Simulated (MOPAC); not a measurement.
# SnHF2 (SMILES [F][SnH][F]): a chain of runs

Wanted: a geometry optimisation (doublet SnHF2, PM7), then the harmonic vibrations (doublet SnHF2, PM7), then energy and one-electron properties (doublet SnHF2, PM7), then the energy (quartet SnHF2, PM7), then a structure relaxation (quartet SnHF2, PM7) of F2HSn. 

Program for the calculation: MOPAC 23.2.5.

6 further runs of the same task are left out: 6 set aside as unsound or not needed.

## (1) The system as given

SnHF2 has 4 atoms, charge 0, and is taken as a doublet. SMILES: `[F][SnH][F]`. All atoms were displaced at random from a relaxed shape. The run starts from this shape.

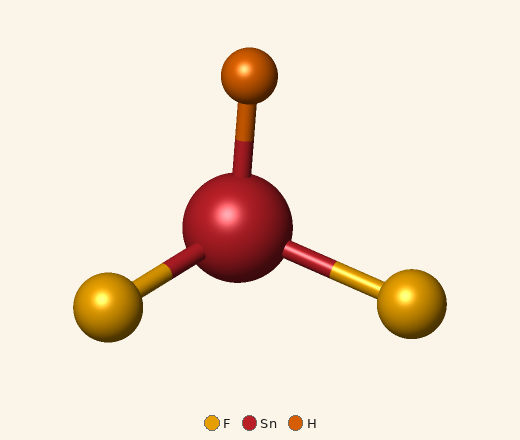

The structure, seen from a chosen angle (fluorine amber, tin red, hydrogen orange).

## (2) A geometry optimisation at PM7 (run 1)

job.mop reads:

```
PM7 CYCLES=300 GNORM=0.01 DOUBLET UHF GRADIENTS EF AUX(PRECISION=6) T=10M THREADS=1
job F2HSn
[F][SnH][F]
F      0.695442    -1.384460     1.079471
Sn    -0.478704     0.000464     0.117666
F      0.275012     1.748432     0.321230
H     -0.416041    -0.439689    -1.482019
```

Launch:

```sh
$ mopac job.mop
```

job.out:

```text
MOPAC v23.2.5
PM7 CALCULATION RESULTS
[...]
 *  GNORM      - EXIT WHEN GRADIENT NORM DROPS BELOW 0.010
[...]
           Empirical Formula: H F2 Sn  =     4 atoms
      MOLECULAR POINT GROUP   :   C1
[...]
 CYCLE:     1 TIME:   0.008 TIME LEFT: 10.00M  GRAD.:    86.649 HEAT: -109.4277
[...]
 CYCLE:    19 TIME:   0.008 TIME LEFT: 10.00M  GRAD.:     0.007 HEAT: -113.3520
[...]
     SCF FIELD WAS ACHIEVED
[...]
          FINAL HEAT OF FORMATION =       -113.35200 KCAL/MOL =    -474.26476 KJ/MOL
          COSMO AREA              =         98.02 SQUARE ANGSTROMS
          COSMO VOLUME            =         85.45 CUBIC ANGSTROMS
          GRADIENT NORM           =          0.00700          =       0.00350 PER ATOM
          IONIZATION POTENTIAL    =         11.297480 EV
          ALPHA SOMO LUMO (EV)    =        -11.297  1.331
          BETA  SOMO LUMO (EV)    =        -12.753  0.177
          NO. OF ALPHA ELECTRONS  =         10
          NO. OF BETA  ELECTRONS  =          9
          MOLECULAR WEIGHT        =        157.6947         POINT GROUP:  Cs
[...]
                             CARTESIAN COORDINATES
   1    F        0.652130988    -1.327034511     1.075988821
   2   Sn       -0.450981435    -0.030573248     0.115420799
   3    F        0.280389319     1.767481766     0.344968867
   4    H       -0.552185437    -0.434906616    -1.545601159
           Empirical Formula: H F2 Sn  =     4 atoms
      MOLECULAR POINT GROUP   :   Cs
[...]
              NET ATOMIC CHARGES AND DIPOLE CONTRIBUTIONS
  ATOM NO.   TYPE          CHARGE      No. of ELECS.   s-Pop       p-Pop
    1          F          -0.611478        7.6115     1.96523     5.64625
    2         Sn           1.224383        2.7756     0.80200     1.97362
    3          F          -0.611488        7.6115     1.96523     5.64626
    4          H          -0.001416        1.0014     1.00142
 DIPOLE           X         Y         Z       TOTAL
 POINT-CHG.    -5.387    -1.471    -3.484     6.582
 HYBRID         2.230     0.563     1.252     2.619
 SUM           -3.157    -0.907    -2.232     3.972
[...]
                    (S**2)  =    0.759006
[...]
 * JOB ENDED NORMALLY *
[...]
```

It took 0.06 s on 1 thread of Arm Neoverse N1, shared host.

The path in brief:

| step | energy from the first frame kept (eV) | largest force (eV/Å) |
| --- | --- | --- |
| 0 | 0.0000 | 2.8316 |
| 1 | -0.0107 | 2.7524 |
| 2 | -0.1534 | 0.3852 |
| 3 | -0.1546 | 0.5306 |
| 4 | -0.1577 | 0.2420 |
| 5 | -0.1591 | 0.2117 |
| 6 | -0.1664 | 0.3518 |
| 7 | -0.1687 | 0.2284 |
| 8 | -0.1696 | 0.1109 |
| 9 | -0.1699 | 0.0276 |
| 10 | -0.1699 | 0.0255 |
| 11 | -0.1702 | 0.0189 |
| 12 | -0.1702 | 0.0031 |
| 13 | -0.1702 | 0.0017 |
| 14 | -0.1702 | 0.0019 |
| 15 | -0.1702 | 0.0018 |
| 16 | -0.1702 | 0.0012 |
| 17 | -0.1702 | 0.0006 |
| 18 | -0.1702 | 0.0002 |

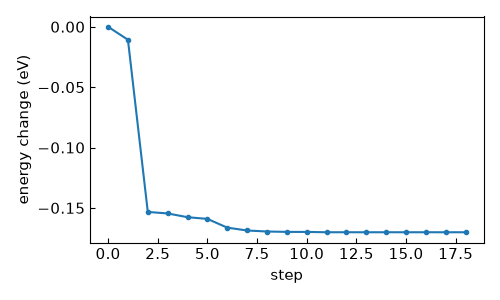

Energy along the run.

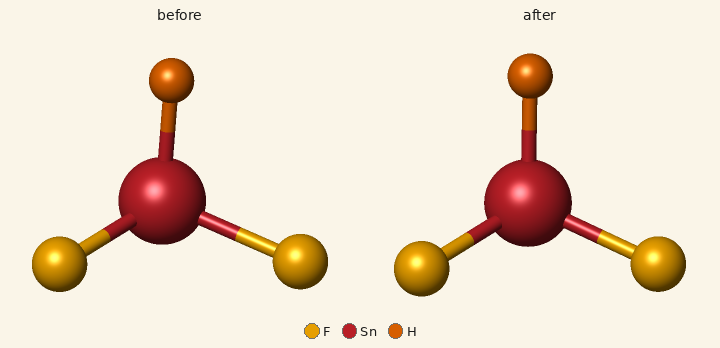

Before and after, at one scale.

After the run. Bond lengths: F1–Sn2 1.955 Å, Sn2–F3 1.955 Å, Sn2–H4 1.713 Å. Angles: F1–Sn2–F3 110.0°, F1–Sn2–H4 110.7°, F3–Sn2–H4 110.7°.

## (3) Vibrational wavenumbers at PM7 (run 2)

mol.mop reads:

```
FORCE UHF PRECISE DOUBLET THERMO(200,400,100) PM7 AUX(PRECISION=6) T=10M THREADS=1
F2HSn, PM7
[F][SnH][F]
F      0.652131 +1    -1.327035 +1     1.075989 +1
Sn    -0.450981 +1    -0.030573 +1     0.115421 +1
F      0.280389 +1     1.767482 +1     0.344969 +1
H     -0.552185 +1    -0.434907 +1    -1.545601 +1
```

Launch:

```sh
$ mopac mol.mop
```

mol.out:

```text
MOPAC v23.2.5
PM7 CALCULATION RESULTS
[...]
           Empirical Formula: H F2 Sn  =     4 atoms
      MOLECULAR POINT GROUP   :   Cs
[...]
 DIPOLE           X         Y         Z       TOTAL
 POINT-CHG.     3.777    -5.391    -0.009     6.582
 HYBRID        -1.500     2.140     0.165     2.619
 SUM            2.277    -3.250     0.156     3.972
          GRADIENT NORM =   0.05192
[...]
          ZERO POINT ENERGY       6.673 KCAL/MOL
[...]
 FREQUENCY           142.31         F 1 -- Sn2         +39.5% ( 77.9%)      1.6%
[...]
 FREQUENCY           394.35         Sn2 -- H 4         +97.8% ( 93.9%)      1.1%
[...]
 FREQUENCY           582.47         Sn2 -- H 4         +99.6% ( 97.2%)      0.0%
[...]
 FREQUENCY           622.37         F 1 -- Sn2         +49.5% ( 71.0%)     91.3%
[...]
 FREQUENCY           643.19         Sn2 -- F 3         +48.4% ( 72.2%)     94.2%
[...]
 FREQUENCY          2282.87         Sn2 -- H 4        +100.0% (100.0%)    100.0%
[...]
   TEMP. (K)   PARTITION FUNCTION   H.O.F.    ENTHALPY  HEAT CAPACITY ENTROPY
                                   KCAL/MOL   CAL/MOLE    CAL/K/MOL  CAL/K/MOL
 298.00  VIB.     0.2771D+01                   894.8016     6.3904     5.0280
         ROT.     0.5579D+05                   888.2803     2.9808    24.6995
         INT.     0.1546D+06                  1783.0819     9.3712    29.7276
         TRA.     0.1914D+28                  1480.4672     4.9680    41.0735
         TOT.                     -113.352    3263.5490    14.3392    70.8011
 200.00  VIB.     0.1719D+01                   362.5457     4.3125     2.8898
         ROT.     0.3067D+05                   596.1613     2.9808    23.5109
[...]
           FORCE CONSTANT IN CARTESIAN COORDINATES (Millidynes/A)
    ATOM   CHEMICAL       X               Y               Z
   NUMBER   SYMBOL  FORCE CONSTANT  FORCE CONSTANT  FORCE CONSTANT
      1       F        3.867342        0.113151        0.082966
      2      Sn        4.911665        4.458947        2.259176
      3       F        0.541769        3.438725        0.082966
      4       H        0.533142        0.884470        1.928637
[...]
 * JOB ENDED NORMALLY *
[...]
```

Wall time 0.14 s (1 thread of Arm Neoverse N1, shared host).

## (4) Energy and one-electron properties at PM7 (run 3)

mol.mop reads:

```
PM7 DOUBLET DISP MULLIK VECTORS SPIN 1SCF AUX(PRECISION=9) THREADS=1


F      0.652131 +1    -1.327035 +1     1.075989 +1
Sn    -0.450981 +1    -0.030573 +1     0.115421 +1
F      0.280389 +1     1.767482 +1     0.344969 +1
H     -0.552185 +1    -0.434907 +1    -1.545601 +1
```

Launch:

```sh
$ mopac mol.mop
```

mol.out:

```text
MOPAC v23.2.5
PM7 CALCULATION RESULTS
[...]
           Empirical Formula: H F2 Sn  =     4 atoms
      MOLECULAR POINT GROUP   :   Cs
[...]
     SCF FIELD WAS ACHIEVED
[...]
                              SUM =       -113.35193 KCAL/MOL = FINAL HEAT OF FORMATION
          TOTAL ENERGY            =      -1035.40315 EV
          ELECTRONIC ENERGY       =      -1654.16962 EV
          CORE-CORE REPULSION     =        618.76647 EV
          COSMO AREA              =         98.02 SQUARE ANGSTROMS
          COSMO VOLUME            =         85.45 CUBIC ANGSTROMS
          IONIZATION POTENTIAL    =         11.296090 EV
          ALPHA SOMO LUMO (EV)    =        -11.296  1.331
          BETA  SOMO LUMO (EV)    =        -12.753  0.178
          NO. OF ALPHA ELECTRONS  =         10
          NO. OF BETA  ELECTRONS  =          9
          MOLECULAR WEIGHT        =        157.6947         POINT GROUP:  Cs
[...]
                             CARTESIAN COORDINATES
   1    F        0.652131000    -1.327035000     1.075989000
   2   Sn       -0.450981000    -0.030573000     0.115421000
   3    F        0.280389000     1.767482000     0.344969000
   4    H       -0.552185000    -0.434907000    -1.545601000
           Empirical Formula: H F2 Sn  =     4 atoms
      MOLECULAR POINT GROUP   :   Cs
[...]
              NET ATOMIC CHARGES AND DIPOLE CONTRIBUTIONS
  ATOM NO.   TYPE          CHARGE      No. of ELECS.   s-Pop       p-Pop
    1          F          -0.611377        7.6114     1.96522     5.64615
    2         Sn           1.224121        2.7759     0.80225     1.97362
    3          F          -0.611386        7.6114     1.96523     5.64616
    4          H          -0.001358        1.0014     1.00136
 DIPOLE           X         Y         Z       TOTAL
 POINT-CHG.    -5.386    -1.470    -3.484     6.581
 HYBRID         2.230     0.563     1.252     2.619
 SUM           -3.156    -0.907    -2.232     3.971
[...]
                    (S**2)  =    0.758801
[...]
 * JOB ENDED NORMALLY *
[...]
```

Run time: 0.04 s. Hardware: 1 thread of Arm Neoverse N1, shared host.

Atomic charges (e):

| atom | program's own | Mulliken |
| --- | --- | --- |
| F1 | -0.611 | -0.627 |
| Sn2 | +1.224 | +1.253 |
| F3 | -0.611 | -0.627 |
| H4 | -0.001 | +0.002 |

## (5) The quartet: a single-point energy at PM7 (run 4)

job.mop reads:

```
PM7 DISP UHF 1SCF QUARTET AUX(PRECISION=6) THREADS=1
F2HSn

F      0.652131 1    -1.327035 1     1.075989 1
Sn    -0.450981 1    -0.030573 1     0.115421 1
F      0.280389 1     1.767482 1     0.344969 1
H     -0.552185 1    -0.434907 1    -1.545601 1
```

Launch:

```sh
$ mopac job.mop
```

job.out:

```text
MOPAC v23.2.5
PM7 CALCULATION RESULTS
[...]
           Empirical Formula: H F2 Sn  =     4 atoms
      MOLECULAR POINT GROUP   :   Cs
[...]
     SCF FIELD WAS ACHIEVED
[...]
                              SUM =          9.65542 KCAL/MOL = FINAL HEAT OF FORMATION
          TOTAL ENERGY            =      -1030.06904 EV
          ELECTRONIC ENERGY       =      -1648.83551 EV
          CORE-CORE REPULSION     =        618.76647 EV
          COSMO AREA              =         98.02 SQUARE ANGSTROMS
          COSMO VOLUME            =         85.45 CUBIC ANGSTROMS
          IONIZATION POTENTIAL    =          7.854012 EV
          ALPHA SOMO LUMO (EV)    =         -7.854  1.767
          BETA  SOMO LUMO (EV)    =        -13.310 -2.759
          NO. OF ALPHA ELECTRONS  =         11
          NO. OF BETA  ELECTRONS  =          8
          MOLECULAR WEIGHT        =        157.6947         POINT GROUP:  Cs
[...]
                             CARTESIAN COORDINATES
   1    F        0.652131000    -1.327035000     1.075989000
   2   Sn       -0.450981000    -0.030573000     0.115421000
   3    F        0.280389000     1.767482000     0.344969000
   4    H       -0.552185000    -0.434907000    -1.545601000
           Empirical Formula: H F2 Sn  =     4 atoms
      MOLECULAR POINT GROUP   :   Cs
[...]
              NET ATOMIC CHARGES AND DIPOLE CONTRIBUTIONS
  ATOM NO.   TYPE          CHARGE      No. of ELECS.   s-Pop       p-Pop
    1          F          -0.607968        7.6080     1.96569     5.64228
    2         Sn           1.197507        2.8025     0.84607     1.95642
    3          F          -0.608044        7.6080     1.96570     5.64235
    4          H           0.018506        0.9815     0.98149
 DIPOLE           X         Y         Z       TOTAL
 POINT-CHG.    -5.366    -1.501    -3.623     6.647
 HYBRID         1.486     0.560     1.625     2.272
 SUM           -3.880    -0.942    -1.998     4.465
[...]
                    (S**2)  =    3.754607
[...]
 * JOB ENDED NORMALLY *
[...]
```

It took 0.04 s on 1 thread of Arm Neoverse N1, shared host.

## (6) The quartet: a geometry optimisation at PM7 (run 5)

f2hsn.mop reads:

```
PM7 CYCLES=200 EF QUARTET GNORM=0.01 UHF AUX(PRECISION=6) T=10M THREADS=1
F2HSn optimise

F      0.652131 +1    -1.327035 +1     1.075989 +1
Sn    -0.450981 +1    -0.030573 +1     0.115421 +1
F      0.280389 +1     1.767482 +1     0.344969 +1
H     -0.552185 +1    -0.434907 +1    -1.545601 +1
```

Launch:

```sh
$ mopac f2hsn.mop
```

f2hsn.out:

```text
MOPAC v23.2.5
PM7 CALCULATION RESULTS
[...]
 *  GNORM      - EXIT WHEN GRADIENT NORM DROPS BELOW 0.010
[...]
           Empirical Formula: H F2 Sn  =     4 atoms
      MOLECULAR POINT GROUP   :   Cs
[...]
 CYCLE:     1 TIME:   0.000 TIME LEFT: 10.00M  GRAD.:   212.037 HEAT:  9.655421
[...]
 CYCLE:   131 TIME:   0.000 TIME LEFT: 10.00M  GRAD.:     0.022 HEAT: -58.36236
[...]
     SCF FIELD WAS ACHIEVED
[...]
          FINAL HEAT OF FORMATION =        -58.36236 KCAL/MOL =    -244.18812 KJ/MOL
          COSMO AREA              =        117.65 SQUARE ANGSTROMS
          COSMO VOLUME            =         98.19 CUBIC ANGSTROMS
          GRADIENT NORM           =          0.02233          =       0.01117 PER ATOM
          IONIZATION POTENTIAL    =         10.775638 EV
          ALPHA SOMO LUMO (EV)    =        -10.776  1.410
          BETA  SOMO LUMO (EV)    =        -13.427 -0.363
          NO. OF ALPHA ELECTRONS  =         11
          NO. OF BETA  ELECTRONS  =          8
          MOLECULAR WEIGHT        =        157.6947         POINT GROUP:  C1
[...]
                             CARTESIAN COORDINATES
   1    F        0.690212205    -1.463302826     0.896782104
   2   Sn       -0.497182312     0.079307528     0.732433415
   3    F        0.165418283     1.485838250    -0.450475101
   4    H        0.283001919     0.187105783    -4.009698395
           Empirical Formula: H F2 Sn  =     4 atoms
      MOLECULAR POINT GROUP   :   C1
[...]
              NET ATOMIC CHARGES AND DIPOLE CONTRIBUTIONS
  ATOM NO.   TYPE          CHARGE      No. of ELECS.   s-Pop       p-Pop
    1          F          -0.614753        7.6148     1.96525     5.64950
    2         Sn           1.229501        2.7705     0.73494     2.03556
    3          F          -0.614754        7.6148     1.96525     5.64950
    4          H           0.000006        1.0000     0.99999
 DIPOLE           X         Y         Z       TOTAL
 POINT-CHG.    -5.463     0.402     3.007     6.249
 HYBRID         2.143    -0.158    -1.180     2.451
 SUM           -3.320     0.244     1.828     3.797
[...]
                    (S**2)  =    3.756026
[...]
 * JOB ENDED NORMALLY *
[...]
```

Wall time 0.22 s (1 thread of Arm Neoverse N1, shared host).

Steps, from the record of the run:

| step | energy from the first frame kept (eV) | largest force (eV/Å) |
| --- | --- | --- |
| 0 | 0.0000 | 6.6062 |
| 6 | -2.9007 | 0.6335 |
| 12 | -2.9483 | 0.0062 |
| 18 | -2.9482 | 0.0154 |
| 24 | -2.9484 | 0.0009 |
| 30 | -2.9484 | 0.0015 |
| 36 | -2.9484 | 0.0201 |
| 42 | -2.9484 | 0.0105 |
| 48 | -2.9484 | 0.0184 |
| 54 | -2.9485 | 0.0006 |
| 60 | -2.9485 | 0.0423 |
| 66 | -2.9486 | 0.0139 |
| 72 | -2.9485 | 0.0870 |
| 78 | -2.9488 | 0.0110 |
| 84 | -2.9488 | 0.0299 |
| 90 | -2.9488 | 0.0758 |
| 96 | -2.9492 | 0.0066 |
| 102 | -2.9494 | 0.0096 |
| 108 | -2.9495 | 0.0020 |
| 114 | -2.9493 | 0.1153 |
| 120 | -2.9495 | 0.0007 |
| 126 | -2.9495 | 0.0007 |
| 130 | -2.9495 | 0.0007 |

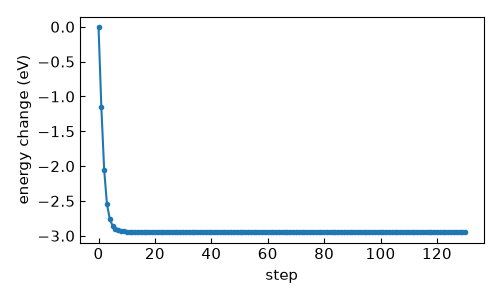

Energy along the run.

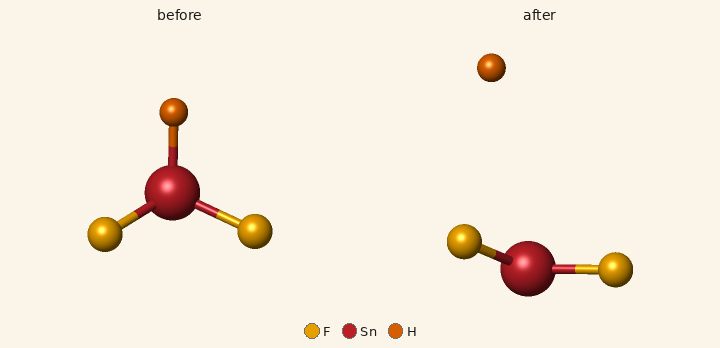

Before and after, at one scale.

After the run. Bond lengths: F1–Sn2 1.954 Å, Sn2–F3 1.954 Å. Angles: F1–Sn2–F3 114.4°.

## (7) Summary of results

| quantity | value |
| --- | --- |
| run 1, PM7: dipole moment | 3.97 D |
| run 1, PM7: HOMO energy (over α and β) | -11.30 eV |
| run 1, PM7: LUMO energy (over α and β) | 0.18 eV |
| run 1, PM7: heat of formation | -113.4 kcal/mol |
| run 1, PM7: ⟨S²⟩ | 0.759 |
| run 2, PM7: lowest harmonic wavenumber | 142 cm⁻¹ |
| run 2, PM7: highest harmonic wavenumber | 2283 cm⁻¹ |
| run 2, PM7: zero-point energy | 27.9 kJ/mol |
| run 3, PM7: total energy | -38.05036 Eh |
| run 3, PM7: dispersion energy | -0.27 kJ/mol |
| quartet, run 4: total energy | -37.85434 Eh |
| quartet, run 4: dipole moment | 4.46 D |
| quartet, run 4: HOMO energy (over α and β) | -7.85 eV |
| quartet, run 4: LUMO energy (over α and β) | -2.76 eV |
| quartet, run 4: dispersion energy | -0.27 kJ/mol |
| quartet, run 4: heat of formation | 9.7 kcal/mol |
| quartet, run 4: ⟨S²⟩ | 3.755 |
| quartet, run 5: dipole moment | 3.80 D |
| quartet, run 5: HOMO energy (over α and β) | -10.78 eV |
| quartet, run 5: LUMO energy (over α and β) | -0.36 eV |
| quartet, run 5: heat of formation | -58.4 kcal/mol |
| quartet, run 5: ⟨S²⟩ | 3.756 |
| vertical energy of the quartet above the doublet | 5.334 eV |
| adiabatic energy of the quartet above the doublet (no zero-point term) | 2.385 eV |

What this shows: At this shape the quartet lies 5.33 eV (123 kcal/mol) above the doublet. The adiabatic energy of the quartet above the doublet (no zero-point term) is 2.38 eV (230 kJ/mol). The second species lost a bond as it relaxed, so this leads to another structure. The optimisation (run 1, PM7) took 18 steps and changed the energy by -0.170 eV. All 6 modes (run 2, PM7) are real, so the shape is a minimum at this level. Mulliken charges (run 3, PM7) run from -0.63 on F1 to +1.25 on Sn2.
